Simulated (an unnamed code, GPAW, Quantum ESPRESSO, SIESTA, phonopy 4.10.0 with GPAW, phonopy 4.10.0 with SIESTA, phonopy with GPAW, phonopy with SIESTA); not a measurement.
# PbO2 (P-3m1): zone-centre modes from displaced atoms, part 2 of 2

Wanted: relaxed cell and Γ modes of PbO2 (P-3m1), from more than one program.

GPAW 26.7.0; DFT LDA, scalar-relativistic, plane waves, GPAW PAW setups (first level; the others are named where they enter).

So far, highest optical zone-centre mode (no LO-TO term) (cm⁻¹): step 6 (from forces to phonons, GPAW LDA (own cell)) 440.

## 8. Displaced cells, SIESTA LDA TZP (own cell)

Level of this step: DFT LDA, numerical atomic orbitals (TZP), PseudoDojo norm-conserving pseudopotentials converted to PSML (SIESTA).

In this tall cell the chosen directions point almost along c, so the in-plane shifts are only some thousandths of an Å and the in-plane and shear modes carry more noise.

File forces.py:

```python
import os
import numpy as np
from ase.io import read, write
from ase.units import Rydberg
from ase.calculators.siesta import Siesta
from ase.calculators.siesta.parameters import Species
from glob import glob

def calculator(label):
    return Siesta(label='siesta', directory=label, command='mpirun -n 2 siesta < PREFIX.fdf > PREFIX.out', xc='PW92', basis_set='TZP',
                  energy_shift=0.005 * Rydberg, mesh_cutoff=800 * Rydberg, spin='non-polarized', pseudo_path=os.path.abspath('pseudo'), symlink_pseudos=True,
                  species=[Species(symbol=e, basis_set='TZP', pseudopotential=e + '.psml') for e in ['Pb', 'O']],
                  fdf_arguments={'kgrid.MonkhorstPack': ['9 0 0 0.0', '0 9 0 0.0', '0 0 1 0.0'], 'SCF.DM.Tolerance': 1e-6, 'MaxSCFIterations': 200, 'SCF.MustConverge': True,
                                 'ElectronicTemperature': '0.01 eV', 'SCF.Mixer.Weight': 0.2, 'SCF.Mixer.History': 8, 'Diag.ParallelOverK': True,
                                 'Grid.CellSampling': ['0.5 0.5 0.0', '0.5 0.0 0.5', '0.0 0.5 0.5']})

forces = []
for name in sorted(glob('POSCAR-*')):
    atoms = read(name, format='vasp')
    atoms.calc = calculator(name.replace('POSCAR', 'disp'))
    forces.append(atoms.get_forces())
    print(name, 'energy', round(atoms.get_potential_energy(), 6), 'eV  largest force', round(float(abs(forces[-1]).max()), 5), 'eV/A', flush=True)
np.save('forces.npy', np.array(forces))
```

File POSCAR:

```
Pb O 
 1.0000000000000000
     3.3630243130802295    0.0000000000000000    0.0000000000000000
    -1.6815121815401146    2.9124644742384329    0.0000000000000000
     0.0000000000000000    0.0000000000000000   20.0000000000000000
 Pb  O  
   1   2
Direct
  0.0000000000000000  0.0000000000000000  0.5000000000000000
  0.3333333333333333  0.6666666666666666  0.5527338000000001
  0.6666666666666665  0.3333333333333333  0.4472662000000000
```

File displace.py:

```python
import phonopy
from phonopy.interface.calculator import read_crystal_structure, write_supercells_with_displacements

cell, info = read_crystal_structure('POSCAR', interface_mode='vasp')
ph = phonopy.Phonopy(cell, supercell_matrix=[1, 1, 1], primitive_matrix='P')
ph.generate_displacements(distance=0.02)
write_supercells_with_displacements('vasp', ph.supercell, ph.supercells_with_displacements)
ph.save('phonopy_disp.yaml')
print(len(ph.supercells_with_displacements), 'displaced supercells of', len(ph.supercell), 'atoms')
```

Command:

```
> python displace.py
> python forces.py
```

The log of the run:

```text
POSCAR-001 energy -2806.821809 eV  largest force 0.39648 eV/A
POSCAR-002 energy -2806.823681 eV  largest force 0.208 eV/A
POSCAR-003 energy -2806.823759 eV  largest force 0.20499 eV/A
```

Worked out from the results:

- net force left over, by displaced cell: 1.20e-4, 0.00252, 1.40e-4 eV/Å

The largest force components lie between 0.20 and 0.40 eV/Å.

## 9. From forces to phonons, SIESTA LDA TZP (own cell)

File phonons.py:

```python
import numpy as np
import phonopy

ph = phonopy.load('phonopy_disp.yaml', produce_fc=False, is_nac=False)
f = np.load('forces.npy')
ph.forces = f - f.mean(axis=1, keepdims=True)
ph.produce_force_constants()
ph.symmetrize_force_constants()
ph.run_qpoints([[0, 0, 0]])
print('THz', np.round(ph.qpoints.frequencies[0], 3))
ph.set_irreps([0, 0, 0], degeneracy_tolerance=0.05)
ph.show_irreps()
```

Command:

```
> python phonons.py
```

The log of the run:

```text
THz [-0.     0.     0.    10.475 10.475 11.242 11.242 12.855 13.32 ]

-------------------------------
  Irreducible representations
-------------------------------
q-point: [0. 0. 0.]
Point group: -3m
Point group at q-point: -3m

Original rotation matrices:

     1         2         3         4         5         6
 --------  --------  --------  --------  --------  --------
  1  0  0  -1  0  0   0 -1  0   0  1  0  -1  1  0   1 -1  0
  0  1  0   0 -1  0   1 -1  0  -1  1  0  -1  0  0   1  0  0
  0  0  1   0  0 -1   0  0  1   0  0 -1   0  0  1   0  0 -1

     7         8         9        10        11        12
 --------  --------  --------  --------  --------  --------
  0  1  0   0 -1  0   1 -1  0  -1  1  0  -1  0  0   1  0  0
  1  0  0  -1  0  0   0 -1  0   0  1  0  -1  1  0   1 -1  0
  0  0 -1   0  0  1   0  0 -1   0  0  1   0  0 -1   0  0  1

Transformation matrix:

 1.000 -0.000  0.000
 0.000  1.000  0.000
 0.000  0.000  1.000

Rotation matrices after transformation matrix:

     E         i        C3        S6        C3        S6
 --------  --------  --------  --------  --------  --------
  1  0  0  -1  0  0   0 -1  0   0  1  0  -1  1  0   1 -1  0
  0  1  0   0 -1  0   1 -1  0  -1  1  0  -1  0  0   1  0  0
  0  0  1   0  0 -1   0  0  1   0  0 -1   0  0  1   0  0 -1

    C2'       sgd       C2'       sgd       C2'       sgd
 --------  --------  --------  --------  --------  --------
  0  1  0   0 -1  0   1 -1  0  -1  1  0  -1  0  0   1  0  0
  1  0  0  -1  0  0   0 -1  0   0  1  0  -1  1  0   1 -1  0
  0  0 -1   0  0  1   0  0 -1   0  0  1   0  0 -1   0  0  1

Character table:

  1 (  -0.000): Not found. Try adjusting tolerance value in IRREPS.
    ( 3,   0.0) ( 3, 180.0) ( 0,   0.0) ( 0,   0.0) ( 0,   0.0) ( 0,   0.0)
    ( 1, 180.0) ( 1,   0.0) ( 1, 180.0) ( 1,   0.0) ( 1, 180.0) ( 1,   0.0)

  4 (  10.475): Eu
    ( 2,   0.0) ( 2, 180.0) ( 1, 180.0) ( 1,   0.0) ( 1, 180.0) ( 1,   0.0)
    ( 0,   0.0) ( 0,   0.0) ( 0,   0.0) ( 0,   0.0) ( 0,   0.0) ( 0,   0.0)

  6 (  11.242): Eg
    ( 2,   0.0) ( 2,   0.0) ( 1, 180.0) ( 1, 180.0) ( 1, 180.0) ( 1, 180.0)
    ( 0,   0.0) ( 0,   0.0) ( 0,   0.0) ( 0,   0.0) ( 0,   0.0) ( 0,   0.0)

  8 (  12.855): A1g
    ( 1,   0.0) ( 1,   0.0) ( 1,   0.0) ( 1,   0.0) ( 1,   0.0) ( 1,   0.0)
    ( 1,   0.0) ( 1,   0.0) ( 1,   0.0) ( 1,   0.0) ( 1,   0.0) ( 1,   0.0)

  9 (  13.320): A2u
    ( 1,   0.0) ( 1, 180.0) ( 1,   0.0) ( 1, 180.0) ( 1,   0.0) ( 1, 180.0)
    ( 1, 180.0) ( 1,   0.0) ( 1, 180.0) ( 1,   0.0) ( 1, 180.0) ( 1,   0.0)
```

Numbers from this step:

* highest optical zone-centre mode (no LO-TO term): 444.3 cm⁻¹
* lowest optical zone-centre mode: 349.4 cm⁻¹

No LO-TO term; unit eigenvectors of the mass-weighted matrix. Modes at Γ, with each element's share of the kinetic energy:

```
mode  frequency (cm⁻¹)  Pb %  O %
   1               0.0    87   13
   2               0.0    87   13
   3               0.0    87   13
   4             349.4    13   87
   5             349.4    13   87
   6             375.0     0  100
   7             375.0     0  100
   8             428.8     0  100
   9             444.3    13   87
```

The highest optical mode goes from 440 cm⁻¹ in the first level to 444 cm⁻¹, in a cell 1.9 % larger.

## 10. Side by side: GPAW LDA 650 (own cell) and SIESTA LDA TZP (own cell)

Modes are matched by rank at each shared wavevector, so modes of unlike symmetry can be paired where their order differs.

Worked out from the results:

```
root-mean-square difference : 5.76 cm⁻¹
largest difference          : 7.98 cm⁻¹
```

Mode numbers are those of the first run; the acoustic modes at Γ are left out. Frequencies side by side, by row:

```csv
q (reciprocal lattice),mode,GPAW LDA 650 (own cell) (cm⁻¹),SIESTA LDA TZP (own cell) (cm⁻¹)
0 0 0,4,341.4,349.4
0 0 0,5,341.4,349.4
0 0 0,6,372.7,375
0 0 0,7,372.7,375
0 0 0,8,435.5,428.8
0 0 0,9,440.3,444.3
```

The largest difference on the solved modes is 8.0 cm⁻¹, 1.8 % of the first level's highest frequency, between 341 and 349 cm⁻¹ as paired by rank.

## 11. Atoms to rest in the given cell, GPAW LDA dzp

The cell is kept, and the atoms are brought to rest at this level, so that the force constants belong to its own geometry. Atomic orbitals (dzp) on a grid make a smaller and less complete basis than plane waves.

This step: DFT LDA, scalar-relativistic, numerical atomic orbitals (dzp), GPAW PAW setups (GPAW 26.7.0).

File relax.py:

```python
import os
import numpy as np
from ase.io import read, write
from gpaw import GPAW, FermiDirac
from ase.constraints import FixSymmetry
from ase.optimize import BFGS

def calculator(label):
    return GPAW(mode='lcao', basis='dzp', h=0.14, xc='LDA', kpts={'size': (9, 9, 1), 'gamma': True},
                occupations=FermiDirac(0.01), convergence={'density': 1e-7}, maxiter=200, txt=label + '.txt')

atoms = read('POSCAR')
atoms.set_constraint(FixSymmetry(atoms, symprec=1e-3))
atoms.calc = calculator('relax')
opt = BFGS(atoms, trajectory='relax.traj')
if not opt.run(fmax=0.002, steps=80):
    raise RuntimeError('relaxation not converged')
print('cell', atoms.cell.cellpar().round(4), 'volume per atom', round(atoms.get_volume() / len(atoms), 4))
```

File POSCAR:

```
Pb O 
 1.0000000000000000
     3.3314986960308133    0.0000000000000000    0.0000000000000000
    -1.6657493730154067    2.8851624890036591    0.0000000000000000
     0.0000000000000000    0.0000000000000000   20.0000000000000000
 Pb  O  
   1   2
Direct
  0.0000000000000000  0.0000000000000000  0.5000000000000000
  0.3333333333333333  0.6666666666666665  0.5516402000000000
  0.6666666666666666  0.3333333333333333  0.4483598000000000
```

Command:

```
> mpirun -n 2 gpaw python relax.py
```

The log of the run:

```text
[clock times left out]
Step          Energy          fmax
BFGS:    0      -16.780998        0.426636
BFGS:    1      -16.785768        0.358655
BFGS:    2      -16.796273        0.038787
BFGS:    3      -16.796438        0.012891
BFGS:    4      -16.796454        0.003161
BFGS:    5      -16.796455        0.000248
cell [  3.3315   3.3315  20.      90.      90.     120.    ] volume per atom 64.0794
cell [  3.3315   3.3315  20.      90.      90.     120.    ] volume per atom 64.0794
```

Step by step:

```
step  energy less that of the first step (eV)  largest force (eV/Å)
   1                                   0.0000                0.4266
   2                                  -0.0048                0.3587
   3                                  -0.0153                0.0388
   4                                  -0.0154                0.0129
   5                                  -0.0155                0.0032
   6                                  -0.0155                0.0002
```

The atoms that moved most (Å):

```csv
atom,dx,dy,dz,length
O2,0.000,0.000,0.034,0.034
O3,0.000,0.000,-0.034,0.034
```

Final coordinates:

```
Pb O
1.0
     3.33150    0.00000    0.00000
    -1.66575    2.88516    0.00000
     0.00000    0.00000   20.00000
Pb O
1 2
Direct
  0.00000 0.00000 0.50000
  0.33333 0.66667 0.55333
  0.66667 0.33333 0.44667
```

Numbers from this step:

```
area per atom : 3.204 Å²
```

The free energy falls by 5.2 meV an atom, and the optimiser's largest gradient ends at 2.5e-4 eV/Å.

## 12. Displaced cells, GPAW LDA dzp

In this tall cell the chosen directions point almost along c, so the in-plane shifts are only some thousandths of an Å and the in-plane and shear modes carry more noise.

File forces.py:

```python
import os
import numpy as np
from ase.io import read, write
from gpaw import GPAW, FermiDirac
from glob import glob
from ase.parallel import parprint, world

def calculator(label):
    return GPAW(mode='lcao', basis='dzp', h=0.14, xc='LDA', kpts={'size': (9, 9, 1), 'gamma': True},
                occupations=FermiDirac(0.01), convergence={'density': 1e-7}, maxiter=200, txt=label + '.txt')

forces = []
for name in sorted(glob('POSCAR-*')):
    atoms = read(name, format='vasp')
    atoms.calc = calculator(name.replace('POSCAR', 'disp'))
    forces.append(atoms.get_forces())
    parprint(name, 'energy', round(atoms.get_potential_energy(), 6), 'eV  largest force', round(float(abs(forces[-1]).max()), 5), 'eV/A', flush=True)
if world.rank == 0:
    np.save('forces.npy', np.array(forces))
```

File POSCAR:

```
Pb O 
 1.0000000000000000
     3.3314986960308137    0.0000000000000000    0.0000000000000000
    -1.6657493230154066    2.8851625178711728    0.0000000000000000
     0.0000000000000000    0.0000000000000000   20.0000000000000000
 Pb  O  
   1   2
Direct
  0.0000000000000000  0.0000000000000000  0.5000000000000000
  0.3333333333333333  0.6666666666666666  0.5533331000000000
  0.6666666666666666  0.3333333333333333  0.4466669000000000
```

displace.py is that of step 8.

Command:

```
> python displace.py
> mpirun -n 2 gpaw python forces.py
```

The log of the run:

```text
POSCAR-001 energy -16.792141 eV  largest force 0.41929 eV/A
POSCAR-002 energy -16.794941 eV  largest force 0.20451 eV/A
POSCAR-003 energy -16.793658 eV  largest force 0.26456 eV/A
```

Worked out from the results:

| Property | Result |
| --- | --- |
| net force left over, by displaced cell | 0.00899, 0.07004, 0.05005 eV/Å |

The largest force components lie between 0.20 and 0.42 eV/Å. The forces don't sum to zero: up to 0.070 eV/Å is left over, a ripple of the grid that the frequencies inherit.

## 13. Force constants by phonopy, GPAW LDA dzp

phonons.py is that of step 9.

Command:

```
> python phonons.py
```

The log of the run:

```text
THz [ 0.     0.     0.     8.977  8.977 10.458 10.458 12.824 13.571]

-------------------------------
  Irreducible representations
-------------------------------
q-point: [0. 0. 0.]
Point group: -3m
Point group at q-point: -3m

Original rotation matrices:

     1         2         3         4         5         6
 --------  --------  --------  --------  --------  --------
  1  0  0  -1  0  0   0 -1  0   0  1  0  -1  1  0   1 -1  0
  0  1  0   0 -1  0   1 -1  0  -1  1  0  -1  0  0   1  0  0
  0  0  1   0  0 -1   0  0  1   0  0 -1   0  0  1   0  0 -1

     7         8         9        10        11        12
 --------  --------  --------  --------  --------  --------
[...]
Transformation matrix:

 1.000  0.000  0.000
 0.000  1.000  0.000
 0.000  0.000  1.000

Rotation matrices after transformation matrix:

     E         i        C3        S6        C3        S6
 --------  --------  --------  --------  --------  --------
[...]
C2'       sgd       C2'       sgd       C2'       sgd
 --------  --------  --------  --------  --------  --------
[...]
1  0  0  -1  0  0   0 -1  0   0  1  0  -1  1  0   1 -1  0
  0  0 -1   0  0  1   0  0 -1   0  0  1   0  0 -1   0  0  1

Character table:

  1 (  -0.000): Not found. Try adjusting tolerance value in IRREPS.
    ( 3,   0.0) ( 3, 180.0) ( 0,   0.0) ( 0,   0.0) ( 0,   0.0) ( 0,   0.0)
    ( 1, 180.0) ( 1,   0.0) ( 1, 180.0) ( 1,   0.0) ( 1, 180.0) ( 1,   0.0)

  4 (   8.977): Eg
    ( 2,   0.0) ( 2,   0.0) ( 1, 180.0) ( 1, 180.0) ( 1, 180.0) ( 1, 180.0)
[...]
6 (  10.458): Eu
[...]
8 (  12.824): A1g
[...]
9 (  13.571): A2u
    ( 1,   0.0) ( 1, 180.0) ( 1,   0.0) ( 1, 180.0) ( 1,   0.0) ( 1, 180.0)
    ( 1, 180.0) ( 1,   0.0) ( 1, 180.0) ( 1,   0.0) ( 1, 180.0) ( 1,   0.0)
```

Numbers from this step:

```
highest optical zone-centre mode (no LO-TO term) : 452.7 cm⁻¹
lowest optical zone-centre mode                  : 299.4 cm⁻¹
```

No LO-TO term; unit eigenvectors of the mass-weighted matrix. Modes at Γ, with each element's share of the kinetic energy:

```csv
mode,frequency (cm⁻¹),Pb %,O %
1,0.0,87,13
2,0.0,87,13
3,0.0,87,13
4,299.4,0,100
5,299.4,0,100
6,348.9,13,87
7,348.9,13,87
8,427.8,0,100
9,452.7,13,87
```

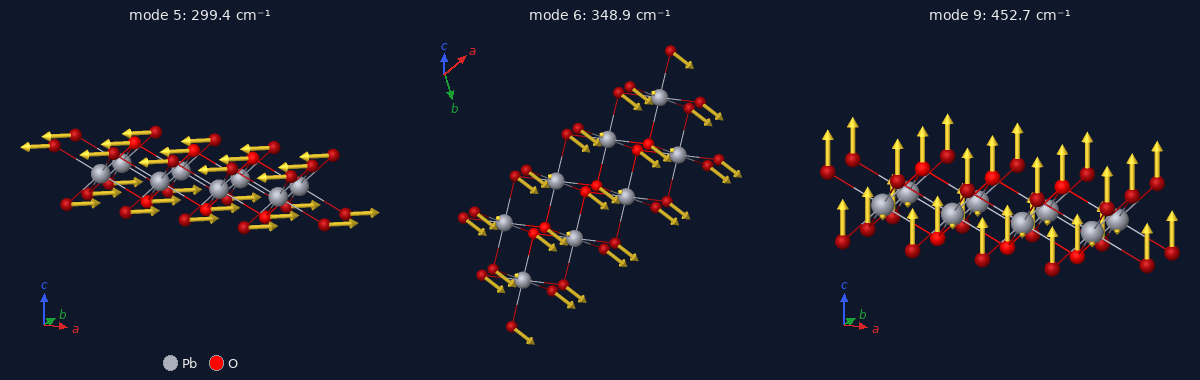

Displacement patterns of modes 5, 6 and 9 at Γ; arrows are exaggerated. 3×1×1 cells are drawn. Some periodic images of atoms are drawn too.

The highest optical mode goes from 440 cm⁻¹ in the first level to 453 cm⁻¹ in the same cell.

## 14. The two compared: GPAW LDA 650 (own cell) and GPAW LDA dzp

Modes are paired by rank here, not by symmetry.

Numbers from this step:

```yaml
root_mean_square_difference: 28.5 cm⁻¹
largest_difference: 41.97 cm⁻¹
```

Mode numbers are those of the first run; the acoustic modes at Γ are left out. Frequencies side by side, by row:

```csv
q (reciprocal lattice),mode,GPAW LDA 650 (own cell) (cm⁻¹),GPAW LDA dzp (cm⁻¹)
0 0 0,4,341.4,299.4
0 0 0,5,341.4,299.4
0 0 0,6,372.7,348.9
0 0 0,7,372.7,348.9
0 0 0,8,435.5,427.8
0 0 0,9,440.3,452.7
```

The largest difference on the solved modes is 42.0 cm⁻¹, 9.5 % of the first level's highest frequency, between 341 and 299 cm⁻¹ as paired by rank.

## 15. The ladder

Results are set side by side.

Optical modes at the zone centre, no LO-TO term. Levels:

| level | volume (Å³/atom) | highest (cm⁻¹) | median (cm⁻¹) | lowest optical (cm⁻¹) | imaginary modes |
| --- | --- | --- | --- | --- | --- |
| GPAW LDA 650 (own cell) | 64.08 | 440.3 | 372.7 | 341.4 | 0 |
| SIESTA LDA TZP (own cell) | 65.3 | 444.3 | 375 | 349.4 | 0 |
| GPAW LDA dzp | 64.08 | 452.7 | 348.9 | 299.4 | 0 |

The highest mode spans 440.3 to 452.7 cm⁻¹ over the rows.

## 16. Summary of results

| Quantity | Value |
| --- | --- |
| space group after relaxation | P-3m1 |
| highest and lowest optical mode, GPAW LDA 650 (own cell) | 440 and 341 cm⁻¹ |
| highest and lowest optical mode, SIESTA LDA TZP (own cell) | 444 and 349 cm⁻¹ |
| highest and lowest optical mode, GPAW LDA dzp | 453 and 299 cm⁻¹ |
| highest optical zone-centre mode (no LO-TO term) (first level) | 440.3 cm⁻¹ |

With GPAW LDA the optical modes of PbO2 at the zone centre run from 341 to 440 cm⁻¹, so it is stable at Γ. In the first level's cell, GPAW LDA dzp misses GPAW LDA 650 by 6.5 % of its highest frequency (root mean square). Each in its own relaxed cell, SIESTA LDA TZP misses GPAW LDA 650 by 1.3 % of its highest frequency (root mean square). SIESTA LDA TZP (own cell) and GPAW LDA dzp stand 7.4 % apart by the same measure. The forces of GPAW LDA dzp don't sum to zero, a ripple of the grid, which takes part in the differences above. Where modes are paired by rank, a crossing of modes can hide larger changes than these shares show. No phonons were obtained from Quantum ESPRESSO LDA. No row of the table has an imaginary mode at the zone centre; other wavevectors were not solved. These are harmonic frequencies at zero temperature: anharmonic shifts and linewidths and thermal expansion are left out. Spin-orbit coupling is left out, which can matter for the heavy elements here. The sheet is repeated along c with vacuum between and no cut of the Coulomb interaction. The unnamed code's run uses PAW files made for PBE under another functional. The sheet was typed on a prototype.

[Host names and launcher messages were left out of these logs when they were recorded.]

[Logs are printed without paths, hosts, clocks, repeated set-up lines and the standing remarks that a program may print on its own settings, such as how far it seeks lower states.]

[Hosts, paths, dates, database ids (printed as entryN), source tags and the programs' standing remarks are cut or masked in the printed files.]

[This study's Quantum ESPRESSO runs used version 7.5.]
